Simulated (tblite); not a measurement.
## Frequency calculation of C5H9GePS

System: C5H9GePS, SMILES [PH2][GeH2][CH2]c1cccs1.
Method: GFN2-xTB harmonic vibrations, gas phase (tblite 0.8.0).

It belongs to a series of runs on one base structure; here: H on C replaced by 2-thienyl.

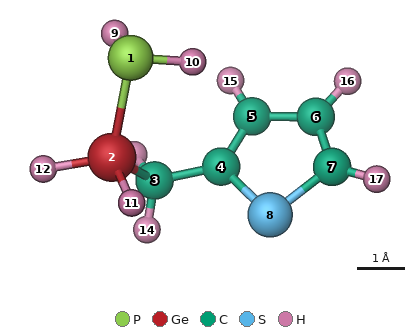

Fig. 1: The structure as given in the input (ball-and-stick view, seen at a tilt; atoms are numbered from 1 in the order of the input). Sticks mark near contacts.

The input:
```
{"job": {"kind": "ir", "xc": "GFN2-xTB", "basis": "xTB"}, "charge": 0, "multiplicity": 1}
P      2.648113     1.133724     0.687433
Ge     2.120472    -0.918937    -0.203952
C      0.253760    -1.549599     0.222038
C     -0.733199    -0.512410    -0.132020
C     -1.334596     0.402569     0.677291
C     -2.176283     1.297936    -0.023500
C     -2.192273     1.063096    -1.357373
S     -1.179718    -0.261978    -1.789430
H      2.238219     0.751110     1.958705
H      1.394694     1.645814     0.378684
H      2.271851    -0.894929    -1.707629
H      3.090509    -1.987925     0.259384
H      0.188684    -1.778022     1.286785
H      0.074056    -2.464883    -0.339673
H     -1.194367     0.427623     1.744557
H     -2.740853     2.080073     0.452113
H     -2.736068     1.578769    -2.123323
```

The first line tells a small driver script what to run in tblite; the rest is the geometry in Å.

Launched with:
```bash
OMP_NUM_THREADS=1 python <driver script> task.json out
```

The program's output:
```
mode    cm-1     km/mol
  1      25.7      0.18
  2      41.0      0.42
  3      64.4      1.19
  4      85.6     11.11
  5     116.7      2.33
  6     230.5      4.47
  7     291.3      1.04
  8     328.2     29.58
  9     365.9      4.06
 10     437.1      8.87
 11     500.8      2.36
 12     531.0      2.22
 13     555.7     19.26
 14     572.3    107.71
 15     625.2    122.74
 16     693.8     15.53
 17     732.9      1.73
 18     736.2     11.88
 19     740.7     28.18
 20     747.6    108.20
 21     784.4    145.32
 22     807.0     17.85
 23     841.3    179.30
 24     844.3     23.71
 25     846.7     31.05
 26    1045.6     23.48
 27    1075.5      0.91
 28    1083.3      4.98
 29    1118.7      8.55
 30    1155.0     29.67
 31    1175.6     22.19
 32    1205.0      2.97
 33    1343.8      4.75
 34    1428.1      2.42
 35    1481.3     24.75
 36    1569.1      4.65
 37    1865.7    311.13
 38    1947.0    463.06
 39    2254.4    113.58
 40    2316.1    140.24
 41    2963.4     23.28
 42    2982.1     10.10
 43    3111.4     22.48
 44    3128.1     27.82
 45    3165.3      9.46
```

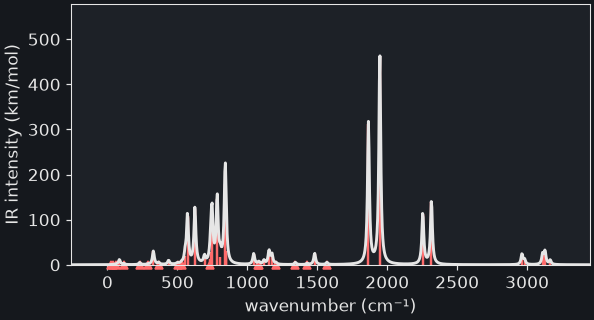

Fig. 2: Harmonic infrared spectrum, unscaled: sticks (degenerate modes added up, dark ones marked on the axis) with a Lorentzian envelope of 16 cm⁻¹ full width, scaled to the tallest stick. 45 modes from 26 to 3165 cm⁻¹, none imaginary. The strongest line is at 1947 cm⁻¹ (463 km/mol).

Results in brief:

| quantity | value |
| --- | --- |
| outcome | converged |
| total energy | −624.8472 eV |
| zero-point energy | 71.4230 kcal/mol |
| hardware | 1 CPU thread, shared host |
| wall time | 0.78 s |
| peak memory | 0.18 GiB |

Hardware: one thread of Arm Neoverse V1. The machine was shared with other jobs.
